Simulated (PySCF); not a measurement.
# C₃H₇BO₂: core binding energies at several levels of theory, part 4 of 4

PySCF 2.14.0. Atoms count from 0. The steps go on from the part before.

## 9. X-ray photoelectron lines: SCAN, X2C

What the job is given:

```
{"job": {"kind": "xps", "basis": "def2-TZVP"}, "charge": 0, "multiplicity": 1}
C      2.260774    -0.035497    -0.143246
C      1.127966     0.580483     0.203023
C     -0.035300    -0.055088     0.899633
B     -1.261536    -0.159969    -0.091827
O     -1.882870     0.999427    -0.460946
O     -1.628576    -1.393830    -0.542627
H      2.433799    -1.090159     0.095518
H      3.056507     0.492722    -0.675260
H      1.002463     1.637715    -0.064111
H     -0.340213     0.571022     1.756708
H      0.232521    -1.052756     1.278085
H     -2.595791     0.899796    -1.098689
H     -2.361229    -1.405015    -1.166140
```

With the program's defaults for keys left out, this is: delta-SCF UKS SCAN, def2-TZVP on the ionised atom, pcseg-1 elsewhere, spin-free X2C.

The program printed:

```text
ground state, core basis on atom 0 (C), 136 functions
  cycle   1  E = -293.72309474  |g| = 9.17e-01
  cycle   2  E = -293.51254996  |g| = 1.39e+00
  cycle   3  E = -293.89343353  |g| = 1.11e-01
  cycle   4  E = -293.89597853  |g| = 3.42e-02
  cycle   5  E = -293.89627385  |g| = 7.22e-03
  cycle   6  E = -293.89628266  |g| = 3.86e-03
  cycle   7  E = -293.89628469  |g| = 1.79e-03
  cycle   8  E = -293.89628494  |g| = 3.00e-04
  E(ground) = -293.91128986 Eh
hole in C 1s of atom 0
  cycle   1  E = -282.67474503  |g| = 1.47e+00
  cycle   2  E = -281.98367545  |g| = 1.66e+00
  cycle   3  E = -283.11383266  |g| = 4.82e-01
  cycle   4  E = -283.20995618  |g| = 2.05e-01
  cycle   5  E = -283.23282744  |g| = 5.31e-02
  cycle   6  E = -283.23407913  |g| = 2.20e-02
  cycle   7  E = -283.23427936  |g| = 5.47e-03
  cycle   8  E = -283.23431339  |g| = 2.99e-03
  cycle   9  E = -283.23432311  |g| = 2.60e-03
  cycle  10  E = -283.23432750  |g| = 1.13e-03
  cycle  11  E = -283.23432998  |g| = 2.91e-04
  E(ion) = -283.24809622 Eh   <S^2> = 0.7811   hole on atom = 1.000   binding energy = 290.160 eV
ground state, core basis on atom 1 (C), 136 functions
  cycle   1  E = -293.89697816  |g| = 3.23e-02
  cycle   2  E = -293.89603988  |g| = 6.68e-02
  cycle   3  E = -293.89725345  |g| = 5.90e-03
  cycle   4  E = -293.89726123  |g| = 2.50e-03
  cycle   5  E = -293.89726285  |g| = 8.07e-04
  cycle   6  E = -293.89726266  |g| = 3.46e-04
  E(ground) = -293.91211851 Eh
hole in C 1s of atom 1
  cycle   1  E = -282.65566016  |g| = 1.47e+00
  cycle   2  E = -281.88793619  |g| = 1.75e+00
  cycle   3  E = -283.04496257  |g| = 5.86e-01
  cycle   4  E = -283.16426789  |g| = 2.87e-01
  cycle   5  E = -283.21038857  |g| = 7.09e-02
  cycle   6  E = -283.21303953  |g| = 2.45e-02
  cycle   7  E = -283.21339423  |g| = 1.19e-02
  cycle   8  E = -283.21355047  |g| = 8.64e-03
  cycle   9  E = -283.21368153  |g| = 5.38e-03
  cycle  10  E = -283.21376328  |g| = 3.89e-03
  cycle  11  E = -283.21382566  |g| = 2.84e-03
  cycle  12  E = -283.21385151  |g| = 1.59e-03
  cycle  13  E = -283.21385790  |g| = 6.62e-04
  cycle  14  E = -283.21385872  |g| = 2.12e-04
  E(ion) = -283.22728948 Eh   <S^2> = 0.8426   hole on atom = 1.000   binding energy = 290.749 eV
ground state, core basis on atom 2 (C), 136 functions
  cycle   1  E = -293.89500576  |g| = 2.42e-02
  cycle   2  E = -293.89474327  |g| = 3.92e-02
  cycle   3  E = -293.89513270  |g| = 7.52e-03
  cycle   4  E = -293.89514571  |g| = 2.91e-03
  cycle   5  E = -293.89514840  |g| = 5.22e-04
  cycle   6  E = -293.89514786  |g| = 2.07e-04
  E(ground) = -293.90993834 Eh
hole in C 1s of atom 2
  cycle   1  E = -282.67641143  |g| = 1.47e+00
  cycle   2  E = -282.05019725  |g| = 1.66e+00
  cycle   3  E = -283.10187821  |g| = 4.94e-01
  cycle   4  E = -283.15822263  |g| = 3.45e-01
  cycle   5  E = -283.22288071  |g| = 4.98e-02
  cycle   6  E = -283.22386045  |g| = 2.74e-02
  cycle   7  E = -283.22417353  |g| = 7.51e-03
  cycle   8  E = -283.22419392  |g| = 4.30e-03
  cycle   9  E = -283.22420495  |g| = 1.78e-03
  cycle  10  E = -283.22420785  |g| = 1.16e-03
  cycle  11  E = -283.22420944  |g| = 6.68e-04
  cycle  12  E = -283.22421012  |g| = 5.03e-04
  cycle  13  E = -283.22421289  |g| = 4.07e-04
  E(ion) = -283.23701223 Eh   <S^2> = 0.7659   hole on atom = 1.000   binding energy = 290.425 eV
ground state, core basis on atom 3 (B), 136 functions
  cycle   1  E = -293.89686142  |g| = 4.02e-02
  cycle   2  E = -293.89663704  |g| = 5.00e-02
  cycle   3  E = -293.89715375  |g| = 9.93e-03
  cycle   4  E = -293.89716936  |g| = 4.09e-03
  cycle   5  E = -293.89717241  |g| = 1.48e-03
  cycle   6  E = -293.89717377  |g| = 3.68e-04
  E(ground) = -293.91232723 Eh
hole in B 1s of atom 3
  cycle   1  E = -286.25809501  |g| = 1.15e+00
  cycle   2  E = -284.47795127  |g| = 1.75e+00
  cycle   3  E = -286.38390553  |g| = 6.45e-01
  cycle   4  E = -286.60994661  |g| = 2.21e-01
  cycle   5  E = -286.62776647  |g| = 1.27e-01
  cycle   6  E = -286.63443318  |g| = 5.07e-02
  cycle   7  E = -286.63546496  |g| = 1.47e-02
  cycle   8  E = -286.63554771  |g| = 9.51e-03
  cycle   9  E = -286.63559167  |g| = 2.57e-03
  cycle  10  E = -286.63559888  |g| = 2.00e-03
  cycle  11  E = -286.63560354  |g| = 1.38e-03
  cycle  12  E = -286.63560764  |g| = 9.58e-04
  cycle  13  E = -286.63561049  |g| = 7.50e-04
  cycle  14  E = -286.63561606  |g| = 6.04e-04
  cycle  15  E = -286.63561947  |g| = 5.08e-04
  cycle  16  E = -286.63562191  |g| = 2.69e-04
  E(ion) = -286.65132000 Eh   <S^2> = 0.7721   hole on atom = 1.000   binding energy = 197.582 eV
ground state, core basis on atom 4 (O), 136 functions
  cycle   1  E = -293.92123735  |g| = 4.93e-02
  cycle   2  E = -293.92025405  |g| = 8.82e-02
  cycle   3  E = -293.92159345  |g| = 7.20e-03
  cycle   4  E = -293.92159969  |g| = 4.01e-03
  cycle   5  E = -293.92160334  |g| = 5.99e-04
  cycle   6  E = -293.92160354  |g| = 3.90e-04
  E(ground) = -293.93373432 Eh
hole in O 1s of atom 4
  cycle   1  E = -273.30373022  |g| = 2.13e+00
  cycle   2  E = -271.22428875  |g| = 2.31e+00
  cycle   3  E = -273.63142267  |g| = 9.31e-01
  cycle   4  E = -274.03316975  |g| = 3.25e-01
  cycle   5  E = -274.06210152  |g| = 1.97e-01
  cycle   6  E = -274.07468340  |g| = 9.37e-02
  cycle   7  E = -274.07889659  |g| = 1.92e-02
  cycle   8  E = -274.07902887  |g| = 1.10e-02
  cycle   9  E = -274.07909056  |g| = 2.35e-03
  cycle  10  E = -274.07909358  |g| = 9.72e-04
  cycle  11  E = -274.07909416  |g| = 2.44e-04
  E(ion) = -274.09303795 Eh   <S^2> = 0.7605   hole on atom = 1.000   binding energy = 539.893 eV
```

It took 30 s on 1 thread of Arm Neoverse V2, shared host; peak memory 0.58 GiB.

Binding energies by hole, beside the orbital energy of the ground state; the difference holds orbital relaxation and, for a density functional, its self-interaction error:

```tsv
hole	stands for	environment	ΔSCF (eV)	−ε (eV)	⟨S²⟩
C1s on C0	C0	terminal =CH2 carbon	290.16	273.0	0.781
C1s on C1	C1	alkene CH	290.75	273.5	0.843
C1s on C2	C2	allylic sp3 CH2 bonded to B	290.43	272.9	0.766
B1s on B3	B3	boron bonded to C, 2 O	197.58	180.9	0.772
O1s on O4	O4, O5	oxygen bonded to B, H	539.89	517.0	0.761
```

Each hole run stands for the others of its class of like atoms.

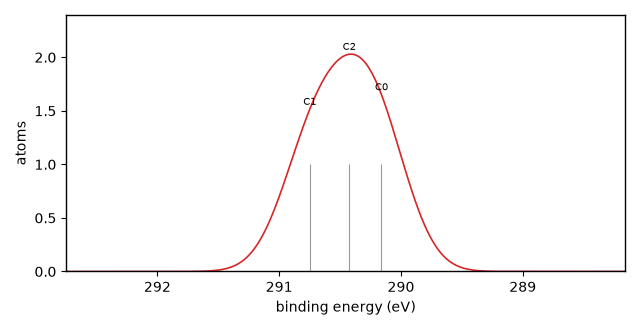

The C1s photoelectron lines, weighted by the number of atoms. Lines are broadened to a width of 0.60 eV (Gaussian).

## 10. Core-electron binding energies: SCAN, non-relativistic

The job, as its differences from that of step 9:

```diff
@@ -1,2 +1,2 @@
-{"job": {"kind": "xps", "basis": "def2-TZVP"}, "charge": 0, "multiplicity": 1}
+{"job": {"kind": "xps", "x2c": false}, "charge": 0, "multiplicity": 1}
 C      2.260774    -0.035497    -0.143246
```

Level: delta-SCF UKS SCAN, pcX-2 on the ionised atom, pcseg-1 elsewhere, non-relativistic.

The program printed:

```text
ground state, core basis on atom 0 (C), 150 functions
  cycle   1  E = -293.57611124  |g| = 9.12e-01
  cycle   2  E = -293.37029996  |g| = 1.37e+00
  cycle   3  E = -293.74381507  |g| = 1.11e-01
  cycle   4  E = -293.74630411  |g| = 3.69e-02
  cycle   5  E = -293.74664698  |g| = 7.17e-03
  cycle   6  E = -293.74665365  |g| = 3.96e-03
  cycle   7  E = -293.74665800  |g| = 1.81e-03
  cycle   8  E = -293.74665811  |g| = 3.23e-04
  E(ground) = -293.76122438 Eh
hole in C 1s of atom 0
  cycle   1  E = -282.52693359  |g| = 1.50e+00
  cycle   2  E = -281.78148553  |g| = 1.84e+00
  cycle   3  E = -283.02176816  |g| = 4.09e-01
  cycle   4  E = -283.07645854  |g| = 2.19e-01
  cycle   5  E = -283.10256484  |g| = 4.92e-02
  cycle   6  E = -283.10353121  |g| = 2.02e-02
  cycle   7  E = -283.10368221  |g| = 8.30e-03
  cycle   8  E = -283.10372670  |g| = 2.44e-03
  cycle   9  E = -283.10373837  |g| = 1.38e-03
  cycle  10  E = -283.10374122  |g| = 5.79e-04
  cycle  11  E = -283.10374120  |g| = 3.92e-04
  E(ion) = -283.11743455 Eh   <S^2> = 0.7843   hole on atom = 1.000   binding energy = 289.632 eV
ground state, core basis on atom 1 (C), 150 functions
  cycle   1  E = -293.74728784  |g| = 4.74e-02
  cycle   2  E = -293.74650383  |g| = 6.17e-02
  cycle   3  E = -293.74739535  |g| = 2.18e-02
  cycle   4  E = -293.74751857  |g| = 5.60e-03
  cycle   5  E = -293.74752640  |g| = 8.35e-04
  cycle   6  E = -293.74752700  |g| = 3.63e-04
  E(ground) = -293.76197525 Eh
hole in C 1s of atom 1
  cycle   1  E = -282.50799585  |g| = 1.51e+00
  cycle   2  E = -281.68879936  |g| = 1.92e+00
  cycle   3  E = -282.96211624  |g| = 5.07e-01
  cycle   4  E = -283.02748828  |g| = 3.10e-01
  cycle   5  E = -283.07978412  |g| = 6.89e-02
  cycle   6  E = -283.08206227  |g| = 2.49e-02
  cycle   7  E = -283.08241156  |g| = 1.41e-02
  cycle   8  E = -283.08258637  |g| = 9.00e-03
  cycle   9  E = -283.08270162  |g| = 5.47e-03
  cycle  10  E = -283.08279712  |g| = 3.90e-03
  cycle  11  E = -283.08285367  |g| = 3.16e-03
  cycle  12  E = -283.08287923  |g| = 1.64e-03
  cycle  13  E = -283.08288502  |g| = 6.83e-04
  cycle  14  E = -283.08288556  |g| = 2.13e-04
  E(ion) = -283.09625587 Eh   <S^2> = 0.8488   hole on atom = 1.000   binding energy = 290.229 eV
ground state, core basis on atom 2 (C), 150 functions
  cycle   1  E = -293.74508069  |g| = 4.27e-02
  cycle   2  E = -293.74491196  |g| = 3.31e-02
  cycle   3  E = -293.74505117  |g| = 2.27e-02
  cycle   4  E = -293.74517832  |g| = 8.28e-03
  cycle   5  E = -293.74519384  |g| = 5.66e-04
  cycle   6  E = -293.74519395  |g| = 1.78e-04
  E(ground) = -293.75955961 Eh
hole in C 1s of atom 2
  cycle   1  E = -282.52865751  |g| = 1.51e+00
  cycle   2  E = -281.85832774  |g| = 1.81e+00
  cycle   3  E = -282.99634507  |g| = 4.45e-01
  cycle   4  E = -283.02306056  |g| = 3.52e-01
  cycle   5  E = -283.09047420  |g| = 5.62e-02
  cycle   6  E = -283.09163122  |g| = 2.75e-02
  cycle   7  E = -283.09193541  |g| = 9.09e-03
  cycle   8  E = -283.09196264  |g| = 5.09e-03
  cycle   9  E = -283.09197597  |g| = 1.73e-03
  cycle  10  E = -283.09197928  |g| = 1.30e-03
  cycle  11  E = -283.09198113  |g| = 7.54e-04
  cycle  12  E = -283.09198409  |g| = 6.00e-04
  cycle  13  E = -283.09198663  |g| = 4.80e-04
  E(ion) = -283.10470643 Eh   <S^2> = 0.7673   hole on atom = 1.000   binding energy = 289.933 eV
ground state, core basis on atom 3 (B), 150 functions
  cycle   1  E = -293.74415839  |g| = 4.72e-02
  cycle   2  E = -293.74395060  |g| = 4.76e-02
  cycle   3  E = -293.74439186  |g| = 1.48e-02
  cycle   4  E = -293.74442709  |g| = 7.21e-03
  cycle   5  E = -293.74443741  |g| = 2.05e-03
  cycle   6  E = -293.74443901  |g| = 3.76e-04
  E(ground) = -293.75994002 Eh
hole in B 1s of atom 3
  cycle   1  E = -286.10594369  |g| = 1.18e+00
  cycle   2  E = -284.24433380  |g| = 1.92e+00
  cycle   3  E = -286.28612412  |g| = 5.92e-01
  cycle   4  E = -286.47319999  |g| = 2.19e-01
  cycle   5  E = -286.48977964  |g| = 1.21e-01
  cycle   6  E = -286.49522414  |g| = 4.30e-02
  cycle   7  E = -286.49593345  |g| = 1.27e-02
  cycle   8  E = -286.49596782  |g| = 1.14e-02
  cycle   9  E = -286.49602157  |g| = 3.24e-03
  cycle  10  E = -286.49603044  |g| = 1.83e-03
  cycle  11  E = -286.49603481  |g| = 1.41e-03
  cycle  12  E = -286.49603807  |g| = 9.88e-04
  cycle  13  E = -286.49604305  |g| = 7.82e-04
  cycle  14  E = -286.49604726  |g| = 6.29e-04
  cycle  15  E = -286.49605348  |g| = 3.98e-04
  E(ion) = -286.51128652 Eh   <S^2> = 0.7770   hole on atom = 1.000   binding energy = 197.246 eV
ground state, core basis on atom 4 (O), 150 functions
  cycle   1  E = -293.77292095  |g| = 6.27e-02
  cycle   2  E = -293.77226717  |g| = 7.36e-02
  cycle   3  E = -293.77308162  |g| = 2.49e-02
  cycle   4  E = -293.77317963  |g| = 6.65e-03
  cycle   5  E = -293.77318755  |g| = 9.41e-04
  cycle   6  E = -293.77318764  |g| = 4.05e-04
  E(ground) = -293.78499411 Eh
hole in O 1s of atom 4
  cycle   1  E = -273.16802177  |g| = 2.21e+00
  cycle   2  E = -271.04155743  |g| = 2.55e+00
  cycle   3  E = -273.58529702  |g| = 8.61e-01
  cycle   4  E = -273.91542397  |g| = 3.43e-01
  cycle   5  E = -273.95330726  |g| = 1.82e-01
  cycle   6  E = -273.96358386  |g| = 8.99e-02
  cycle   7  E = -273.96739731  |g| = 1.80e-02
  cycle   8  E = -273.96750514  |g| = 1.09e-02
  cycle   9  E = -273.96756616  |g| = 2.52e-03
  cycle  10  E = -273.96756954  |g| = 9.78e-04
  cycle  11  E = -273.96757009  |g| = 2.65e-04
  E(ion) = -273.98085924 Eh   <S^2> = 0.7613   hole on atom = 1.000   binding energy = 538.898 eV
```

Wall time 30 s (1 thread of Arm Neoverse V2, shared host); peak memory 0.58 GiB.

The holes in one table. −ε is the ground-state orbital energy:

```tsv
hole	stands for	environment	ΔSCF (eV)	−ε (eV)	⟨S²⟩
C1s on C0	C0	terminal =CH2 carbon	289.63	273.0	0.784
C1s on C1	C1	alkene CH	290.23	273.5	0.849
C1s on C2	C2	allylic sp3 CH2 bonded to B	289.93	272.9	0.767
B1s on B3	B3	boron bonded to C, 2 O	197.25	180.9	0.777
O1s on O4	O4, O5	oxygen bonded to B, H	538.90	516.7	0.761
```

Each hole run stands for the others of its class of like atoms.

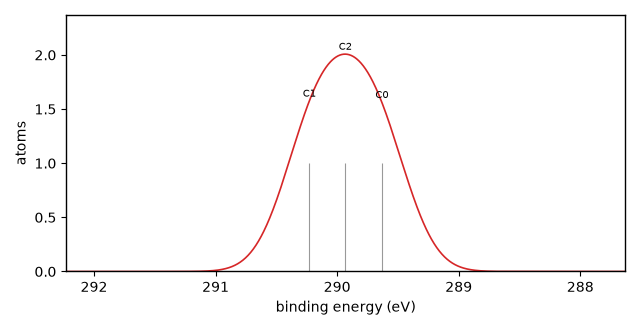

The C1s photoelectron lines, weighted by the number of atoms. Lines are broadened to a width of 0.60 eV (Gaussian).

## 11. Outcome

What follows sums up all 4 parts.

```
                                                  quantity                               value
                                               point group                                  C1
                      rotational constants (main isotopes)                6.34, 2.10, 1.82 GHz
                          C1s binding energies, SCAN/pcX-2  C1 290.33, C2 290.04, C0 289.74 eV
                          B1s binding energies, SCAN/pcX-2                        B3 197.29 eV
                          O1s binding energies, SCAN/pcX-2                        O4 539.28 eV
                         C1s binding energies, B3LYP/pcX-2  C1 290.46, C2 290.11, C0 289.90 eV
                         B1s binding energies, B3LYP/pcX-2                        B3 197.66 eV
                         O1s binding energies, B3LYP/pcX-2                        O4 539.10 eV
                          C1s binding energies, PBE0/pcX-2  C1 289.94, C2 289.60, C0 289.33 eV
                          B1s binding energies, PBE0/pcX-2                        B3 196.97 eV
                          O1s binding energies, PBE0/pcX-2                        O4 538.58 eV
                           C1s binding energies, PBE/pcX-2  C1 289.55, C2 289.22, C0 288.94 eV
                           B1s binding energies, PBE/pcX-2                        B3 196.37 eV
                           O1s binding energies, PBE/pcX-2                        O4 538.25 eV
C1s binding energies, HF/pcX-2 (standing for 1 of 3 atoms)                        C2 289.85 eV
                            B1s binding energies, HF/pcX-2                        B3 197.71 eV
                            O1s binding energies, HF/pcX-2                        O4 538.75 eV
                          C1s binding energies, SCAN/pcX-1  C1 290.35, C2 290.03, C0 289.76 eV
                          B1s binding energies, SCAN/pcX-1                        B3 197.34 eV
                          O1s binding energies, SCAN/pcX-1                        O4 539.36 eV
                      C1s binding energies, SCAN/def2-TZVP  C1 290.75, C2 290.43, C0 290.16 eV
                      B1s binding energies, SCAN/def2-TZVP                        B3 197.58 eV
                      O1s binding energies, SCAN/def2-TZVP                        O4 539.89 eV
        C1s binding energies, SCAN/pcX-2, non-relativistic  C1 290.23, C2 289.93, C0 289.63 eV
        B1s binding energies, SCAN/pcX-2, non-relativistic                        B3 197.25 eV
        O1s binding energies, SCAN/pcX-2, non-relativistic                        O4 538.90 eV
```

Single values in the summary come from the first sound run of each kind (SCAN/pcX-2), which need not be the best level. The start of the PBE0/def2-SVP relaxation was shaken at random by about 0.01 Å, so part of the energy gained, and of the first lengths quoted, undoes that. The optimisation took 7 steps and gained 0.118 eV; among the close pairs (by a distance rule), C0–H6 changed most, from 1.052 to 1.095 Å. At SCAN/pcX-2: C1 (alkene CH) binds its C1s electron 0.60 eV more tightly than C0 (terminal =CH2 carbon). At B3LYP/pcX-2: C1 (alkene CH) binds its C1s electron 0.57 eV more tightly than C0 (terminal =CH2 carbon). At PBE/pcX-2: The C1s levels kept as sound span 0.60 eV, from C0 (terminal =CH2 carbon) up to C1 (alkene CH). At SCAN/pcX-1: The C1s levels kept as sound span 0.59 eV, from C0 (terminal =CH2 carbon) up to C1 (alkene CH). At SCAN/def2-TZVP: C1 (alkene CH) binds its C1s electron 0.59 eV more tightly than C0 (terminal =CH2 carbon).
